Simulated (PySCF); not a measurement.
# What a change does: single-point calculation on AlNHCl

System: AlNHCl.
Method of run 1: RKS PBE0-D4/def2-TZVPP, density fitting (PySCF 2.14.0).

The geometry comes from this level: PBE0-D4/def2-TZVP. Text and figures count atoms from 1; the logs count them from 0 in places.

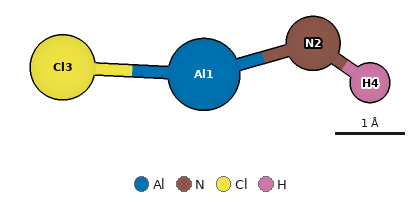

Figure 1. The structure as given in the input (ball-and-stick view, seen on its broad side; atoms are numbered from 1 in the order of the input). Sticks mark near contacts. Bond lengths as drawn: Al–Cl 2.07 Å, Al–N 1.66 Å and H–N 1.01 Å.

**Input file, run 1**
```python
import json, numpy as np
from pyscf import gto, scf, dft, mp, cc
EV, BOHR = 27.211386245988, 0.529177210903
mol = gto.M(atom="""
Al -1.200800 -0.480038 -1.072593
N -0.654608 -1.913941 -0.446435
Cl -1.394217 1.540206 -1.457614
H -0.973556 -2.855257 -0.620671
""", basis="def2-tzvpp", charge=0, spin=0, max_memory=8670, verbose=0)
def mean_field(mol, dm=None):
    mf = dft.RKS(mol, xc="pbe0").density_fit()
    mf.conv_tol = 1e-9; mf.grids.level = 4
    mf.kernel(dm0=dm)
    if not mf.converged: mf = mf.newton().run(mf.mo_coeff, mf.mo_occ)
    assert mf.converged
    return mf
def d4(mol):
    from pyscf.dispersion.dftd4 import DFTD4Dispersion
    real = gto.M(atom=[(mol.atom_pure_symbol(i), mol.atom_coord(i)) for i in range(4)], unit='B', charge=mol.charge, spin=None, basis='def2-svp', verbose=0)
    r = DFTD4Dispersion(real, xc="pbe0", atm=True).get_dispersion(grad=True); return r["energy"], r["gradient"]
def energy_and_gradient(mol, dm=None):
    mf = mean_field(mol, dm); e, g = d4(mol)
    return mf, (mf.e_tot + e) * EV, (mf.nuc_grad_method().kernel()[:4] + g) * EV / BOHR
out = {}
mf = mean_field(mol); e = d4(mol)[0]
out.update(energy=(mf.e_tot + e) * EV, converged=True, dispersion=e * EV)
out['s2'] = mf.spin_square()[0]; out['nelec'] = mol.nelec
print(f"Total energy {out['energy']:.6f} eV, <S^2> {out['s2']:.4f}")
json.dump(out, open("out.json", "w"), default=float)
```

Launched with:
```bash
OMP_NUM_THREADS=4 python run.py
```

Hardware: 4 threads of Arm Neoverse V2, 23 GiB of memory available, shared host.

**Output (run 1)**
```
Total energy -20618.533531 eV, <S^2> 0.0000
```

The input of run 2 differs as follows (lines with − go, lines with + come):
```diff
-    mf = dft.RKS(mol, xc="pbe0").density_fit()
+    mf = dft.RKS(mol, xc="pbe").density_fit()
-    r = DFTD4Dispersion(real, xc="pbe0", atm=True).get_dispersion(grad=True); return r["energy"], r["gradient"]
+    r = DFTD4Dispersion(real, xc="pbe", atm=True).get_dispersion(grad=True); return r["energy"], r["gradient"]
```

What does this change do to the results?

The total energies belong to different models, so their difference says nothing on which is more stable or more accurate. The functional changes from PBE0 to PBE.

**Output (run 2)**
```
Total energy -20617.139891 eV, <S^2> 0.0000
```

**The two runs side by side**

| quantity | run 1 | run 2 |
| --- | --- | --- |
| outcome | converged | converged |
| total energy (hartree) | −757.717132 | −757.665916 |
| basis functions | 129 | 129 |
| wall time (shared host) | 3.8 s | 4 s |
